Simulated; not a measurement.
# Density of states of ionic liquid triethylsulfonium Cl- with Li salt at 300 K

Ionic liquid triethylsulfonium Cl- with Li salt at 300 K. The cell, 71 atoms, is a snapshot of molecular dynamics with a classical force field. Calculated with the PBE functional (a plane-wave cutoff of 420 eV and the Γ point alone). The curves show what each element contributes.

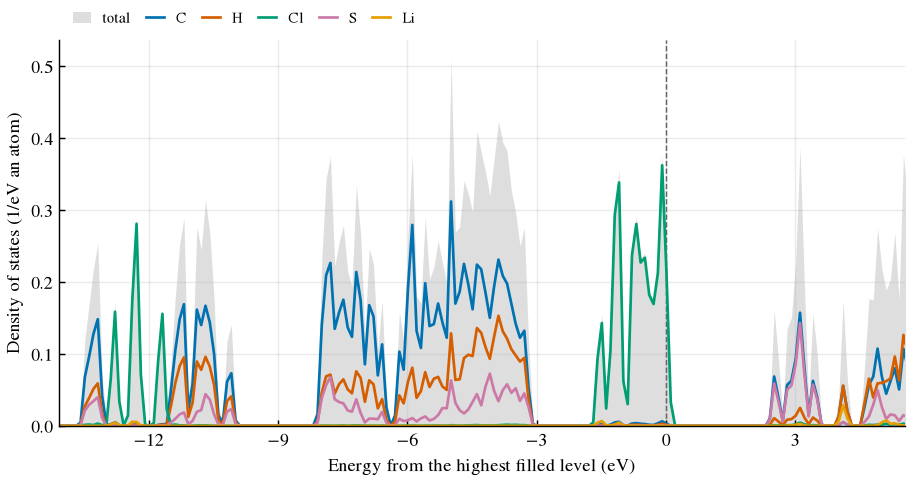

Filled and empty levels are 2.5 eV apart. Only the Γ point was run; other k-points may narrow this a little. The uppermost 1.5 eV of filled states are almost all Cl p. The coloured curves come from projections on atomic orbitals, which miss part of the empty states. PBE as a rule gives too small a gap. This cell is one sample of the disorder; single levels at the edges of the gap, and with them its width, differ from sample to sample.

Run time: 4.7 s on 4 threads of Arm Neoverse V2, shared host (SCF and DOS, PBE+D3(BJ), LiH45C18S3Cl4, 71 atoms, k-mesh 1×1×1, cutoff 420 eV).
